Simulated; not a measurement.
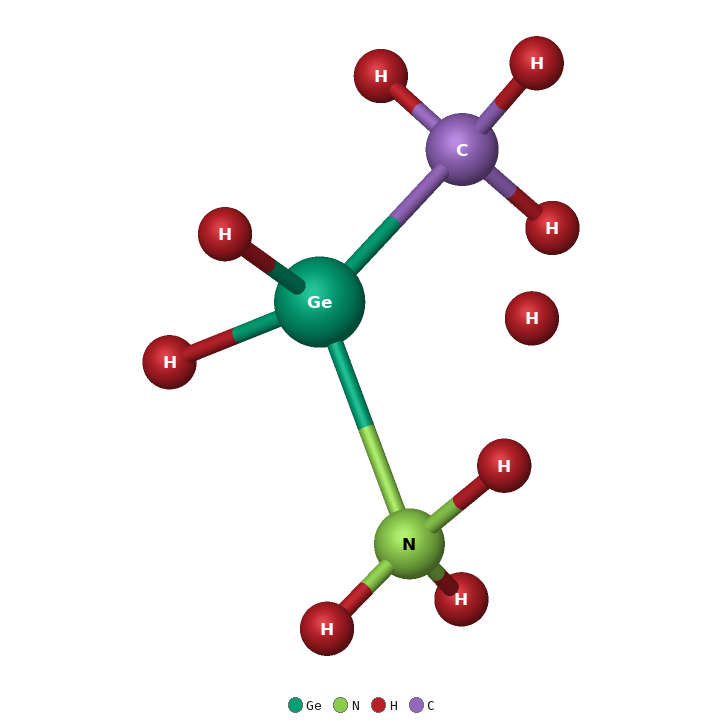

Sticks follow a distance rule. Harmonic vibrations computed with RKS PBE0-D4/def2-TZVP at a stationary point of the same level.

Is this a minimum or a saddle point?

Answer. A first-order saddle point: one imaginary frequency, 1215i cm⁻¹.

How many vibrational modes are there, and where do they lie?

Answer. 30 modes: 1215i, 109, 124, 222, 396, 485, 518, 594, 635, 672, 759, 830, 860, 890, 909, 939, 1258, 1389, 1448, 1452, 1523, 1579, 1900, 1977, 2158, 3060, 3145, 3179, 3483, 3599 cm⁻¹.

Run time: the PBE0-D4/def2-TZVP vibrational analysis behind this (12 atoms in its input) took 1.7 min of wall time on 4 threads of Arm Neoverse V2. The host was shared with other jobs. The program was a development build.
